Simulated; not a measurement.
Run report: SiH₄O, molecular dynamics (part 1 of 3)

System: SiH₄O.
Method: RKS PBE0/def2-SVP.

It belongs to a series of runs on one base structure; here: dynamics from the highest image of the converged band. Figures and captions count atoms from 1; the log counts them from 0 in places.

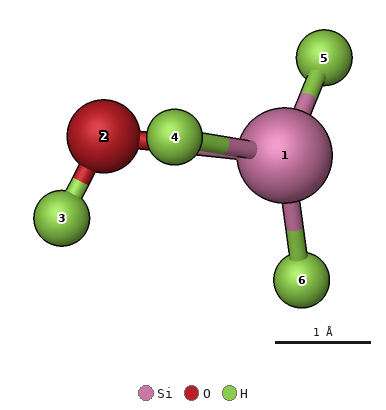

**Figure 1.** The input geometry (ball-and-stick view, seen at a tilt; atoms are numbered from 1 in the order of the input). Bond lengths as drawn: H–O 0.97 Å, H–Si 1.50 to 1.62 Å and O–Si 1.92 Å.

### Summary

| quantity | value |
| --- | --- |
| outcome | finished |
| mean temperature over the second half | 792 K |
| trajectory | 200 steps, 100 fs |
| ensemble | nve |
| temperature in the input | 300.0 K |
| time step | 0.5 fs |
| potential energy (last step) | −9977.8091 eV |
| mean-field energy (last step) | −9977.8091 eV |
| largest force (length of the vector) (last step) | 1.717 eV/Å |
| hardware | 1 thread of Arm Neoverse V2, 24 GiB of memory available, shared host |
| wall time | 2.9 min |
| peak memory | 0.091 GiB |

### Remarks

So short a trajectory is not equilibrated.

### The input
```yaml
crystal:
  periodic: [false, false, false]
  atoms:
    - { symbol: Si, position_ang: [0.163977, 0.040049, -0.334512] }
    - { symbol: O, position_ang: [0.674023, 0.194414, 1.506146] }
    - { symbol: H, position_ang: [0.579958, -0.654559, 1.964348] }
    - { symbol: H, position_ang: [1.516678, 0.004759, 0.549759] }
    - { symbol: H, position_ang: [-0.705764, 1.245613, -0.546073] }
    - { symbol: H, position_ang: [-0.808372, -1.111678, -0.321068] }
basis:
  gaussian: { orbitals: def2-SVP }
hamiltonian:
  xc: pbe0
md:
  timestep: 0.5
  n_steps: 200
  ensemble: nve
  temperature: 300.0
  initial_velocities: maxwell_boltzmann
  seed: 3852
```

Launch command:
```bash
dft run input.yaml --threads 1 --pin off --max-ram 2048MiB --backend cpu --events-out ev --progress --plain --runs-dir out
```

### The program's output
```
Engine: dft, aarch64-unknown-linux-gnu
Functional definition: PBE0
  parameter a = 0.25
  parameter kappa = 0.804
  parameter beta = 0.06672455060314922
  exchange = (1 - a)*pbe_x(kappa = kappa, mu = beta*pi^2/3) + a*exact_x
  correlation = pbe_c(beta = beta)
535 factors; integrals over basis functions are off by at most 2.9e-4 eV
mean field evaluation 1: about -9974.0614 eV, gradient 4.3e1 eV
mean field evaluation 2: about -9960.2253 eV, gradient 9.1e1 eV
mean field evaluation 4: about -9977.4187 eV, gradient 2.6e0 eV
mean field evaluation 8: about -9977.4411 eV, gradient 1.8e-2 eV
mean field -9977.44110233 eV, -366.6641975581 hartree, gradient 3.6e-5 eV, S^2 0.000000; 0 other end points of the search recorded, 0 dependent functions left out
the calculation of the forces begins
reference -9977.44112279 eV, -366.6641983100 hartree; 13, 13 occupied and 39, 39 virtual orbitals, 535 factors
md step     0: t =     0.00 fs  T =   300.0 K  F+E_penalty+E_count = -9977.44110233 eV  E_kin = 0.155112 eV  conserved = -9977.28599033 eV  (23 SCF iters)
these checks for a lower state are left out or cut short: starts, cluster_reference, orbital_swaps, neighbouring_geometries, increment
535 factors; integrals over basis functions are off by at most 2.9e-4 eV
mean field evaluation 16: about -9977.4407 eV, gradient 2.0e-3 eV
mean field -9977.43871843 eV, -366.6641099515 hartree, gradient 1.9e-5 eV, S^2 0.000000; 0 other end points of the search recorded, 0 dependent functions left out
the calculation of the forces begins
reference -9977.43873885 eV, -366.6641107020 hartree; 13, 13 occupied and 39, 39 virtual orbitals, 535 factors
md step     1: t =     0.50 fs  T =   295.4 K  F+E_penalty+E_count = -9977.43871843 eV  E_kin = 0.152757 eV  conserved = -9977.28596138 eV  (22 SCF iters)
[... from here on the SCF iterations and repeated set-up lines of each step are left out, up to the last step ...]
md step     2: t =     1.00 fs  T =   283.3 K  F+E_penalty+E_count = -9977.43236251 eV  E_kin = 0.146468 eV  conserved = -9977.28589413 eV  (22 SCF iters)
md step     3: t =     1.50 fs  T =   265.5 K  F+E_penalty+E_count = -9977.42307506 eV  E_kin = 0.137275 eV  conserved = -9977.28579969 eV  (22 SCF iters)
md step     4: t =     2.00 fs  T =   244.9 K  F+E_penalty+E_count = -9977.41233671 eV  E_kin = 0.126646 eV  conserved = -9977.28569066 eV  (23 SCF iters)
md step     5: t =     2.50 fs  T =   224.9 K  F+E_penalty+E_count = -9977.40186322 eV  E_kin = 0.116282 eV  conserved = -9977.28558140 eV  (22 SCF iters)
md step     6: t =     3.00 fs  T =   208.7 K  F+E_penalty+E_count = -9977.39338654 eV  E_kin = 0.107903 eV  conserved = -9977.28548377 eV  (22 SCF iters)
md step     7: t =     3.50 fs  T =   199.3 K  F+E_penalty+E_count = -9977.38846092 eV  E_kin = 0.103054 eV  conserved = -9977.28540669 eV  (23 SCF iters)
md step     8: t =     4.00 fs  T =   199.1 K  F+E_penalty+E_count = -9977.38831893 eV  E_kin = 0.102964 eV  conserved = -9977.28535461 eV  (22 SCF iters)
md step     9: t =     4.50 fs  T =   209.8 K  F+E_penalty+E_count = -9977.39380096 eV  E_kin = 0.108474 eV  conserved = -9977.28532693 eV  (22 SCF iters)
md step    10: t =     5.00 fs  T =   232.2 K  F+E_penalty+E_count = -9977.40536575 eV  E_kin = 0.120047 eV  conserved = -9977.28531899 eV  (22 SCF iters)
md step    11: t =     5.50 fs  T =   266.6 K  F+E_penalty+E_count = -9977.42316737 eV  E_kin = 0.137843 eV  conserved = -9977.28532451 eV  (22 SCF iters)
md step    12: t =     6.00 fs  T =   313.0 K  F+E_penalty+E_count = -9977.44716234 eV  E_kin = 0.161823 eV  conserved = -9977.28533955 eV  (22 SCF iters)
md step    13: t =     6.50 fs  T =   371.0 K  F+E_penalty+E_count = -9977.47718995 eV  E_kin = 0.191823 eV  conserved = -9977.28536730 eV  (23 SCF iters)
md step    14: t =     7.00 fs  T =   440.1 K  F+E_penalty+E_count = -9977.51295345 eV  E_kin = 0.227529 eV  conserved = -9977.28542428 eV  (23 SCF iters)
md step    15: t =     7.50 fs  T =   518.9 K  F+E_penalty+E_count = -9977.55381684 eV  E_kin = 0.268271 eV  conserved = -9977.28554559 eV  (23 SCF iters)
md step    16: t =     8.00 fs  T =   604.5 K  F+E_penalty+E_count = -9977.59834781 eV  E_kin = 0.312564 eV  conserved = -9977.28578400 eV  (24 SCF iters)
md step    17: t =     8.50 fs  T =   691.3 K  F+E_penalty+E_count = -9977.64363609 eV  E_kin = 0.357445 eV  conserved = -9977.28619096 eV  (23 SCF iters)
md step    18: t =     9.00 fs  T =   769.7 K  F+E_penalty+E_count = -9977.68471411 eV  E_kin = 0.397961 eV  conserved = -9977.28675351 eV  (23 SCF iters)
md step    19: t =     9.50 fs  T =   827.3 K  F+E_penalty+E_count = -9977.71500677 eV  E_kin = 0.427725 eV  conserved = -9977.28728206 eV  (22 SCF iters)
md step    20: t =    10.00 fs  T =   854.8 K  F+E_penalty+E_count = -9977.72929709 eV  E_kin = 0.441950 eV  conserved = -9977.28734728 eV  (24 SCF iters)
md step    21: t =    10.50 fs  T =   857.3 K  F+E_penalty+E_count = -9977.72975453 eV  E_kin = 0.443247 eV  conserved = -9977.28650784 eV  (23 SCF iters)
md step    22: t =    11.00 fs  T =   863.2 K  F+E_penalty+E_count = -9977.73128791 eV  E_kin = 0.446320 eV  conserved = -9977.28496750 eV  (23 SCF iters)
md step    23: t =    11.50 fs  T =   915.5 K  F+E_penalty+E_count = -9977.75729432 eV  E_kin = 0.473338 eV  conserved = -9977.28395605 eV  (23 SCF iters)
md step    24: t =    12.00 fs  T =  1039.2 K  F+E_penalty+E_count = -9977.82199643 eV  E_kin = 0.537311 eV  conserved = -9977.28468575 eV  (23 SCF iters)
md step    25: t =    12.50 fs  T =  1213.7 K  F+E_penalty+E_count = -9977.91433555 eV  E_kin = 0.627550 eV  conserved = -9977.28678581 eV  (23 SCF iters)
md step    26: t =    13.00 fs  T =  1382.7 K  F+E_penalty+E_count = -9978.00359991 eV  E_kin = 0.714926 eV  conserved = -9977.28867403 eV  (23 SCF iters)
md step    27: t =    13.50 fs  T =  1493.8 K  F+E_penalty+E_count = -9978.06164994 eV  E_kin = 0.772354 eV  conserved = -9977.28929584 eV  (23 SCF iters)
md step    28: t =    14.00 fs  T =  1527.6 K  F+E_penalty+E_count = -9978.07856936 eV  E_kin = 0.789825 eV  conserved = -9977.28874471 eV  (23 SCF iters)
md step    29: t =    14.50 fs  T =  1498.2 K  F+E_penalty+E_count = -9978.06224820 eV  E_kin = 0.774608 eV  conserved = -9977.28764008 eV  (23 SCF iters)
md step    30: t =    15.00 fs  T =  1437.3 K  F+E_penalty+E_count = -9978.02963573 eV  E_kin = 0.743124 eV  conserved = -9977.28651163 eV  (23 SCF iters)
md step    31: t =    15.50 fs  T =  1378.9 K  F+E_penalty+E_count = -9977.99860090 eV  E_kin = 0.712966 eV  conserved = -9977.28563534 eV  (23 SCF iters)
md step    32: t =    16.00 fs  T =  1350.4 K  F+E_penalty+E_count = -9977.98332176 eV  E_kin = 0.698208 eV  conserved = -9977.28511346 eV  (23 SCF iters)
md step    33: t =    16.50 fs  T =  1368.1 K  F+E_penalty+E_count = -9977.99236082 eV  E_kin = 0.707381 eV  conserved = -9977.28497991 eV  (22 SCF iters)
md step    34: t =    17.00 fs  T =  1436.4 K  F+E_penalty+E_count = -9978.02793924 eV  E_kin = 0.742683 eV  conserved = -9977.28525608 eV  (23 SCF iters)
md step    35: t =    17.50 fs  T =  1546.5 K  F+E_penalty+E_count = -9978.08553980 eV  E_kin = 0.799582 eV  conserved = -9977.28595826 eV  (23 SCF iters)
md step    36: t =    18.00 fs  T =  1676.3 K  F+E_penalty+E_count = -9978.15376707 eV  E_kin = 0.866724 eV  conserved = -9977.28704317 eV  (22 SCF iters)
md step    37: t =    18.50 fs  T =  1793.0 K  F+E_penalty+E_count = -9978.21531773 eV  E_kin = 0.927035 eV  conserved = -9977.28828293 eV  (21 SCF iters)
md step    38: t =    19.00 fs  T =  1860.2 K  F+E_penalty+E_count = -9978.25090287 eV  E_kin = 0.961786 eV  conserved = -9977.28911664 eV  (21 SCF iters)
md step    39: t =    19.50 fs  T =  1855.3 K  F+E_penalty+E_count = -9978.24799316 eV  E_kin = 0.959266 eV  conserved = -9977.28872760 eV  (21 SCF iters)
md step    40: t =    20.00 fs  T =  1790.4 K  F+E_penalty+E_count = -9978.21248988 eV  E_kin = 0.925731 eV  conserved = -9977.28675858 eV  (21 SCF iters)
md step    41: t =    20.50 fs  T =  1718.0 K  F+E_penalty+E_count = -9978.17263929 eV  E_kin = 0.888277 eV  conserved = -9977.28436231 eV  (21 SCF iters)
md step    42: t =    21.00 fs  T =  1698.3 K  F+E_penalty+E_count = -9978.16180741 eV  E_kin = 0.878075 eV  conserved = -9977.28373244 eV  (22 SCF iters)
md step    43: t =    21.50 fs  T =  1746.4 K  F+E_penalty+E_count = -9978.18848847 eV  E_kin = 0.902950 eV  conserved = -9977.28553815 eV  (21 SCF iters)
md step    44: t =    22.00 fs  T =  1817.0 K  F+E_penalty+E_count = -9978.22743286 eV  E_kin = 0.939445 eV  conserved = -9977.28798821 eV  (21 SCF iters)
md step    45: t =    22.50 fs  T =  1846.2 K  F+E_penalty+E_count = -9978.24374736 eV  E_kin = 0.954577 eV  conserved = -9977.28916999 eV  (22 SCF iters)
md step    46: t =    23.00 fs  T =  1800.9 K  F+E_penalty+E_count = -9978.21994962 eV  E_kin = 0.931161 eV  conserved = -9977.28878841 eV  (21 SCF iters)
md step    47: t =    23.50 fs  T =  1690.3 K  F+E_penalty+E_count = -9978.16153144 eV  E_kin = 0.873945 eV  conserved = -9977.28758621 eV  (21 SCF iters)
md step    48: t =    24.00 fs  T =  1548.5 K  F+E_penalty+E_count = -9978.08695678 eV  E_kin = 0.800647 eV  conserved = -9977.28630980 eV  (21 SCF iters)
md step    49: t =    24.50 fs  T =  1414.0 K  F+E_penalty+E_count = -9978.01646102 eV  E_kin = 0.731116 eV  conserved = -9977.28534529 eV  (22 SCF iters)
md step    50: t =    25.00 fs  T =  1316.9 K  F+E_penalty+E_count = -9977.96569200 eV  E_kin = 0.680881 eV  conserved = -9977.28481080 eV  (22 SCF iters)
md step    51: t =    25.50 fs  T =  1274.0 K  F+E_penalty+E_count = -9977.94342451 eV  E_kin = 0.658702 eV  conserved = -9977.28472262 eV  (22 SCF iters)
md step    52: t =    26.00 fs  T =  1288.0 K  F+E_penalty+E_count = -9977.95104807 eV  E_kin = 0.665956 eV  conserved = -9977.28509242 eV  (22 SCF iters)
md step    53: t =    26.50 fs  T =  1347.0 K  F+E_penalty+E_count = -9977.98237137 eV  E_kin = 0.696433 eV  conserved = -9977.28593846 eV  (22 SCF iters)
md step    54: t =    27.00 fs  T =  1424.3 K  F+E_penalty+E_count = -9978.02360917 eV  E_kin = 0.736412 eV  conserved = -9977.28719694 eV  (22 SCF iters)
md step    55: t =    27.50 fs  T =  1482.2 K  F+E_penalty+E_count = -9978.05490341 eV  E_kin = 0.766367 eV  conserved = -9977.28853685 eV  (22 SCF iters)
md step    56: t =    28.00 fs  T =  1483.2 K  F+E_penalty+E_count = -9978.05605823 eV  E_kin = 0.766873 eV  conserved = -9977.28918477 eV  (22 SCF iters)
md step    57: t =    28.50 fs  T =  1412.4 K  F+E_penalty+E_count = -9978.01846450 eV  E_kin = 0.730283 eV  conserved = -9977.28818113 eV  (22 SCF iters)
md step    58: t =    29.00 fs  T =  1301.2 K  F+E_penalty+E_count = -9977.95832955 eV  E_kin = 0.672798 eV  conserved = -9977.28553131 eV  (22 SCF iters)
md step    59: t =    29.50 fs  T =  1221.2 K  F+E_penalty+E_count = -9977.91463669 eV  E_kin = 0.631385 eV  conserved = -9977.28325142 eV  (22 SCF iters)
md step    60: t =    30.00 fs  T =  1230.1 K  F+E_penalty+E_count = -9977.91973724 eV  E_kin = 0.636027 eV  conserved = -9977.28371003 eV  (22 SCF iters)
md step    61: t =    30.50 fs  T =  1316.4 K  F+E_penalty+E_count = -9977.96708105 eV  E_kin = 0.680623 eV  conserved = -9977.28645780 eV  (22 SCF iters)
md step    62: t =    31.00 fs  T =  1408.7 K  F+E_penalty+E_count = -9978.01724093 eV  E_kin = 0.728377 eV  conserved = -9977.28886385 eV  (22 SCF iters)
md step    63: t =    31.50 fs  T =  1440.4 K  F+E_penalty+E_count = -9978.03417363 eV  E_kin = 0.744769 eV  conserved = -9977.28940482 eV  (22 SCF iters)
md step    64: t =    32.00 fs  T =  1392.2 K  F+E_penalty+E_count = -9978.00828446 eV  E_kin = 0.719811 eV  conserved = -9977.28847372 eV  (22 SCF iters)
md step    65: t =    32.50 fs  T =  1287.2 K  F+E_penalty+E_count = -9977.95261199 eV  E_kin = 0.665551 eV  conserved = -9977.28706099 eV  (22 SCF iters)
md step    66: t =    33.00 fs  T =  1166.0 K  F+E_penalty+E_count = -9977.88870649 eV  E_kin = 0.602879 eV  conserved = -9977.28582794 eV  (22 SCF iters)
md step    67: t =    33.50 fs  T =  1066.0 K  F+E_penalty+E_count = -9977.83618386 eV  E_kin = 0.551168 eV  conserved = -9977.28501586 eV  (22 SCF iters)
md step    68: t =    34.00 fs  T =  1012.8 K  F+E_penalty+E_count = -9977.80833420 eV  E_kin = 0.523676 eV  conserved = -9977.28465841 eV  (22 SCF iters)
md step    69: t =    34.50 fs  T =  1018.1 K  F+E_penalty+E_count = -9977.81112571 eV  E_kin = 0.526380 eV  conserved = -9977.28474579 eV  (22 SCF iters)
md step    70: t =    35.00 fs  T =  1078.9 K  F+E_penalty+E_count = -9977.84314644 eV  E_kin = 0.557858 eV  conserved = -9977.28528812 eV  (22 SCF iters)
md step    71: t =    35.50 fs  T =  1178.4 K  F+E_penalty+E_count = -9977.89553510 eV  E_kin = 0.609261 eV  conserved = -9977.28627418 eV  (22 SCF iters)
md step    72: t =    36.00 fs  T =  1286.1 K  F+E_penalty+E_count = -9977.95248812 eV  E_kin = 0.664943 eV  conserved = -9977.28754495 eV  (22 SCF iters)
md step    73: t =    36.50 fs  T =  1364.7 K  F+E_penalty+E_count = -9977.99423215 eV  E_kin = 0.705617 eV  conserved = -9977.28861472 eV  (22 SCF iters)
md step    74: t =    37.00 fs  T =  1385.2 K  F+E_penalty+E_count = -9978.00483577 eV  E_kin = 0.716182 eV  conserved = -9977.28865420 eV  (22 SCF iters)
md step    75: t =    37.50 fs  T =  1348.6 K  F+E_penalty+E_count = -9977.98436172 eV  E_kin = 0.697294 eV  conserved = -9977.28706753 eV  (22 SCF iters)
md step    76: t =    38.00 fs  T =  1299.1 K  F+E_penalty+E_count = -9977.95631246 eV  E_kin = 0.671675 eV  conserved = -9977.28463747 eV  (22 SCF iters)
md step    77: t =    38.50 fs  T =  1298.8 K  F+E_penalty+E_count = -9977.95512965 eV  E_kin = 0.671555 eV  conserved = -9977.28357415 eV  (22 SCF iters)
md step    78: t =    39.00 fs  T =  1373.9 K  F+E_penalty+E_count = -9977.99545436 eV  E_kin = 0.710356 eV  conserved = -9977.28509833 eV  (22 SCF iters)
md step    79: t =    39.50 fs  T =  1485.6 K  F+E_penalty+E_count = -9978.05587122 eV  E_kin = 0.768127 eV  conserved = -9977.28774398 eV  (22 SCF iters)
md step    80: t =    40.00 fs  T =  1565.3 K  F+E_penalty+E_count = -9978.09867466 eV  E_kin = 0.809334 eV  conserved = -9977.28934045 eV  (22 SCF iters)
md step    81: t =    40.50 fs  T =  1568.6 K  F+E_penalty+E_count = -9978.10027061 eV  E_kin = 0.811007 eV  conserved = -9977.28926312 eV  (22 SCF iters)
md step    82: t =    41.00 fs  T =  1495.5 K  F+E_penalty+E_count = -9978.06142569 eV  E_kin = 0.773248 eV  conserved = -9977.28817725 eV  (22 SCF iters)
md step    83: t =    41.50 fs  T =  1376.7 K  F+E_penalty+E_count = -9977.99867542 eV  E_kin = 0.711791 eV  conserved = -9977.28688471 eV  (22 SCF iters)
md step    84: t =    42.00 fs  T =  1250.7 K  F+E_penalty+E_count = -9977.93246501 eV  E_kin = 0.646641 eV  conserved = -9977.28582357 eV  (22 SCF iters)
md step    85: t =    42.50 fs  T =  1150.6 K  F+E_penalty+E_count = -9977.88003418 eV  E_kin = 0.594903 eV  conserved = -9977.28513076 eV  (22 SCF iters)
md step    86: t =    43.00 fs  T =  1098.5 K  F+E_penalty+E_count = -9977.85280362 eV  E_kin = 0.567975 eV  conserved = -9977.28482874 eV  (22 SCF iters)
md step    87: t =    43.50 fs  T =  1103.9 K  F+E_penalty+E_count = -9977.85571919 eV  E_kin = 0.570782 eV  conserved = -9977.28493708 eV  (22 SCF iters)
md step    88: t =    44.00 fs  T =  1163.1 K  F+E_penalty+E_count = -9977.88685452 eV  E_kin = 0.601360 eV  conserved = -9977.28549441 eV  (22 SCF iters)
md step    89: t =    44.50 fs  T =  1258.0 K  F+E_penalty+E_count = -9977.93692848 eV  E_kin = 0.650426 eV  conserved = -9977.28650248 eV  (22 SCF iters)
md step    90: t =    45.00 fs  T =  1357.3 K  F+E_penalty+E_count = -9977.98960009 eV  E_kin = 0.701802 eV  conserved = -9977.28779814 eV  (22 SCF iters)
md step    91: t =    45.50 fs  T =  1422.6 K  F+E_penalty+E_count = -9978.02444350 eV  E_kin = 0.735548 eV  conserved = -9977.28889506 eV  (21 SCF iters)
md step    92: t =    46.00 fs  T =  1423.0 K  F+E_penalty+E_count = -9978.02472706 eV  E_kin = 0.735740 eV  conserved = -9977.28898722 eV  (22 SCF iters)
md step    93: t =    46.50 fs  T =  1357.3 K  F+E_penalty+E_count = -9977.98926158 eV  E_kin = 0.701755 eV  conserved = -9977.28750638 eV  (22 SCF iters)
md step    94: t =    47.00 fs  T =  1265.9 K  F+E_penalty+E_count = -9977.93968035 eV  E_kin = 0.654519 eV  conserved = -9977.28516142 eV  (22 SCF iters)
md step    95: t =    47.50 fs  T =  1209.4 K  F+E_penalty+E_count = -9977.90925090 eV  E_kin = 0.625288 eV  conserved = -9977.28396250 eV  (22 SCF iters)
md step    96: t =    48.00 fs  T =  1218.0 K  F+E_penalty+E_count = -9977.91480550 eV  E_kin = 0.629736 eV  conserved = -9977.28506970 eV  (23 SCF iters)
md step    97: t =    48.50 fs  T =  1264.2 K  F+E_penalty+E_count = -9977.94091695 eV  E_kin = 0.653648 eV  conserved = -9977.28726863 eV  (22 SCF iters)
md step    98: t =    49.00 fs  T =  1290.7 K  F+E_penalty+E_count = -9977.95599928 eV  E_kin = 0.667346 eV  conserved = -9977.28865332 eV  (23 SCF iters)
md step    99: t =    49.50 fs  T =  1257.8 K  F+E_penalty+E_count = -9977.93894197 eV  E_kin = 0.650316 eV  conserved = -9977.28862634 eV  (23 SCF iters)
md step   100: t =    50.00 fs  T =  1162.8 K  F+E_penalty+E_count = -9977.88894074 eV  E_kin = 0.601210 eV  conserved = -9977.28773036 eV  (22 SCF iters)
md step   101: t =    50.50 fs  T =  1029.1 K  F+E_penalty+E_count = -9977.81875845 eV  E_kin = 0.532108 eV  conserved = -9977.28665002 eV  (22 SCF iters)
md step   102: t =    51.00 fs  T =   887.8 K  F+E_penalty+E_count = -9977.74477132 eV  E_kin = 0.459015 eV  conserved = -9977.28575664 eV  (23 SCF iters)
md step   103: t =    51.50 fs  T =   765.6 K  F+E_penalty+E_count = -9977.68099852 eV  E_kin = 0.395839 eV  conserved = -9977.28515913 eV  (23 SCF iters)
md step   104: t =    52.00 fs  T =   681.1 K  F+E_penalty+E_count = -9977.63701365 eV  E_kin = 0.352150 eV  conserved = -9977.28486343 eV  (23 SCF iters)
```
